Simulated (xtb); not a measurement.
## Energy and gradient calculation, with input and output: C$_{2}$CdN$_{2}$

- system: C$_{2}$CdN$_{2}$ (Cd(CN)2)
- method: GFN-FF (xtb 6.7.1)

A bond length was changed on purpose from its optimised value.

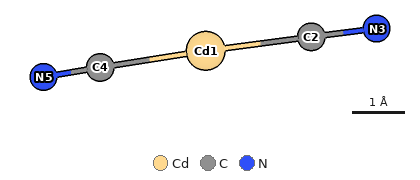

Figure 1. The structure as given in the input (ball-and-stick view, seen at a tilt; atoms are numbered from 1 in the order of the input). Sticks mark near contacts.

Input file (coord)
```
$coord angs
     0.0360820     0.0122980    -0.1724550  Cd
     0.0106020     0.0134780     1.9581650  C
    -0.0120300     0.0119600     3.2751700  N
     0.0023020    -0.0099120    -2.3015950  C
    -0.0251480    -0.0270320    -3.4463450  N
$end
```

Hardware: 1 thread of Intel Xeon @ 2.50GHz (Skylake/Cascade Lake), 64 GiB of memory available, shared host.

Run as:
```bash
xtb coord --grad --gfnff --parallel 1 | tee out.txt
```

The program's output
```
* xtb version 6.7.1
   ID    Z sym.   atoms
    1   48 Cd     1
    2    6 C      2, 4
    3    7 N      3, 5

           -------------------------------------------------
          |                Calculation Setup                |
           -------------------------------------------------

          program call               : xtb coord --grad --gfnff --parallel 1
          coordinate file            : coord
          omp threads                :                     1

          ==================== Thresholds ====================
          CN  :   150.00000
          rep :   500.00000
          disp:  2500.00000
          HB1 :   250.00000
          HB2 :   450.00000

          Pauling EN used:
          Z : 6  EN :  2.55
          Z : 7  EN :  3.04
          Z :48  EN :  1.69
          electric field strengths (au): 0.000

           -------------------------------------------------
          |           Force Field Initialization            |
           -------------------------------------------------

          distances ...
          ----------------------------------------
          generating topology and atomic info file ...
          pair mat ...
          computing topology distances matrix with Floyd-Warshall algo ...
          making topology EEQ charges ...
          #fragments for EEQ constrain: 1
          ----------------------------------------
          generating topology and atomic info file ...
          pair mat ...
          computing topology distances matrix with Floyd-Warshall algo ...
          making topology EEQ charges ...
          #fragments for EEQ constrain: 1
          rings ...
          # BATM   6
          # H in HB   0

  atom   neighbors  erfCN metchar sp-hybrid imet pi  qest     coordinates
    1  Cd      2    1.89   0.05         2    2    0   0.248    0.068185    0.023240   -0.325893
    2  C       2    1.91   0.00         1    0    1   0.088    0.020035    0.025470    3.700396
    3  N       1    0.98   0.00         1    0    1  -0.212   -0.022733    0.022601    6.189174
    4  C       2    1.91   0.00         1    0    1   0.088    0.004350   -0.018731   -4.349384
    5  N       1    0.98   0.00         1    0    1  -0.212   -0.047523   -0.051083   -6.512648

          #atoms :   5
          #bonds :   4
          #angl  :   3
          #tors  :   0
          #nmol  :   1
          #optfrag :   1
           -------------------------------------------------
          |                   G F N - F F                   |
          |          A general generic force-field          |
          |                  Version 1.0.3                  |
           -------------------------------------------------
          Number of HB bonds (bound hydrogen)     0
          Number of HB bonds (unbound hydrogen)   0
          Number of XB bonds                      0

 E+G (total)                   0 d,  0 h,  0 min,  0.000 sec
 distance/D3 list               ...        0 min,  0.000 sec (  1.357%)
 non bonded repulsion           ...        0 min,  0.000 sec ( 18.458%)
 dCN                            ...        0 min,  0.000 sec (  3.493%)
 EEQ energy and q               ...        0 min,  0.000 sec ( 13.195%)
 D3                             ...        0 min,  0.000 sec ( 13.167%)
 EEQ gradient                   ...        0 min,  0.000 sec (  3.667%)
 bonds                          ...        0 min,  0.000 sec (  9.836%)
 bend and torsion               ...        0 min,  0.000 sec (  4.852%)
 bonded ATM                     ...        0 min,  0.000 sec (  5.645%)
 HB/XB (incl list setup)        ...        0 min,  0.000 sec ( 15.113%)

         :::::::::::::::::::::::::::::::::::::::::::::::::::::
         ::                     SUMMARY                     ::
         :::::::::::::::::::::::::::::::::::::::::::::::::::::
         :: total energy              -1.061118335858 Eh    ::
         :: gradient norm              0.328420539601 Eh/a0 ::
         ::.................................................::
         :: bond energy               -1.054981611600 Eh    ::
         :: angle energy               0.000003345675 Eh    ::
         :: torsion energy             0.000000000000 Eh    ::
         :: repulsion energy           0.039058538762 Eh    ::
         :: electrostat energy        -0.043283775582 Eh    ::
         :: dispersion energy         -0.002017599724 Eh    ::
         :: HB energy                  0.000000000000 Eh    ::
         :: XB energy                  0.000000000000 Eh    ::
         :: bonded atm energy          0.000102766611 Eh    ::
         :: external energy            0.000000000000 Eh    ::
         :: add. restraining           0.000000000000 Eh    ::
         :: total charge              -0.000000000000 e     ::
         :::::::::::::::::::::::::::::::::::::::::::::::::::::

           -------------------------------------------------
          |                Property Printout                |
           -------------------------------------------------

molecular dipole:
                 x           y           z       tot (Debye)
 q only:        0.035       0.014       0.026       0.117

           -------------------------------------------------
          | TOTAL ENERGY               -1.061118335858 Eh   |
          | GRADIENT NORM               0.328420539601 Eh/α |
           -------------------------------------------------
########################################################################
[WARNING] Runtime exception occurred
-1- gfnff_setup: Could not read topology file.
########################################################################

------------------------------------------------------------------------
------------------------------------------------------------------------
 total:
 *  cpu-time:     0 d,  0 h,  0 min,  0.003 sec
 * ratio c/w:     0.999 speedup
 SCF:
 *  cpu-time:     0 d,  0 h,  0 min,  0.000 sec
 * ratio c/w:     0.997 speedup
```

Standard error
```
normal termination of xtb
```

Results in brief

| quantity | value |
| --- | --- |
| outcome | converged |
| total energy | −1.061118 hartree |
| dispersion energy | −0.002018 hartree |
| largest force | 12.661 eV/Å |
| dipole moment | 0.12 D |
| peak memory | 0.07 GiB |
